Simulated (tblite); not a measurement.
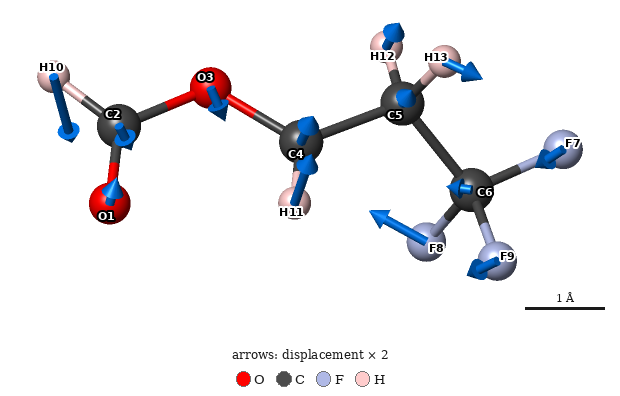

A relaxation of C4H4F3O2 (multiplicity 2). The starting structure is drawn; blue arrows show the displacements, 2 times their true length. The two geometries are superimposed by the best rigid fit.

A ball-and-stick model, seen at a tilt.

Method: GFN2-xTB geometry optimisation, gas phase (tblite 0.8.0). 

### Which element moves most?

Hydrogen: up to 0.67 Å, against 0.42 Å for fluorine.

### Describe the change and its energy.

The energy falls by 0.169 eV in 88 geometry steps. The atom that moves furthest after the best rigid fit is H10 (0.67 Å). By element the largest moves are H 0.67 Å, F 0.42 Å, C 0.30 Å, O 0.26 Å. Among the contacts that change: O1–C2 1.233 → 1.199 Å, O3–C4 1.378 → 1.344 Å, C2–O3 1.372 → 1.344 Å, C5–C6 1.516 → 1.536 Å. Among the angles between lasting bonds that change: C2–O3–C4 116.8° → 120.1°, C6–C5–H13 109.5° → 106.5°, H12–C5–H13 107.2° → 110.2°. Among other motions, groups turn about C4–C5 by about 30°.

Timing: the GFN2-xTB geometry optimisation behind this (13 atoms in its input) needed 0.48 s of wall time on one thread of Arm Neoverse V1, with a peak memory of 0.17 GiB. The host was shared with other jobs, which can slow a run.
